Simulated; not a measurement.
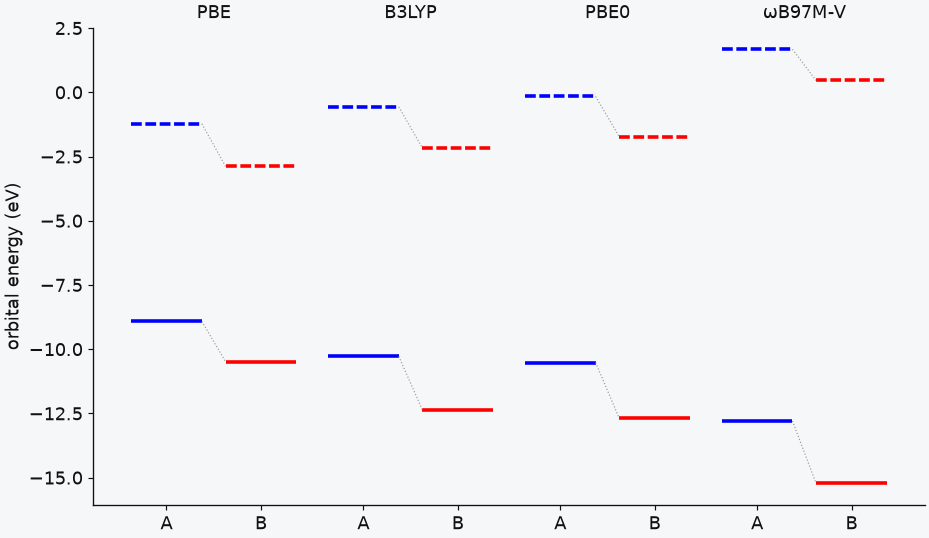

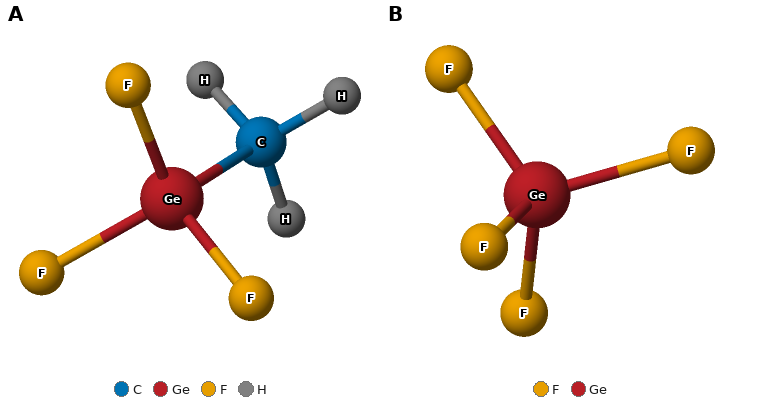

One change: A, CH₃F₃Ge (SMILES [CH3][Ge]([F])([F])[F]), becomes B, GeF₄ (SMILES [F][Ge]([F])([F])[F]). CH₃ on Ge is replaced by F. HOMO (solid) and LUMO (dashed) computed in def2-TZVPP at PBE0-D4/def2-TZVP geometries, both minima by their frequencies, gas phase. Empty levels above zero depend strongly on the basis.

Question: What does the change do to HOMO and LUMO?

Answer: PBE: the HOMO falls by 1.57 eV, the LUMO falls by 1.66 eV, and the separation goes from 7.69 to 7.60 eV. B3LYP: the HOMO falls by 2.09 eV, the LUMO falls by 1.60 eV, and the separation goes from 9.71 to 10.20 eV. PBE0: the HOMO falls by 2.17 eV, the LUMO falls by 1.57 eV, and the separation goes from 10.36 to 10.96 eV. ωB97M-V: the HOMO falls by 2.43 eV, the LUMO falls by 1.21 eV, and the separation goes from 14.47 to 15.69 eV.

Question: Do the functionals agree on the effect?

Answer: They agree on the direction for both levels; the HOMO shift lies between −2.43 and −1.57 eV and the LUMO shift between −1.66 and −1.21 eV, while the separations themselves differ by up to 8.1 eV between functionals.
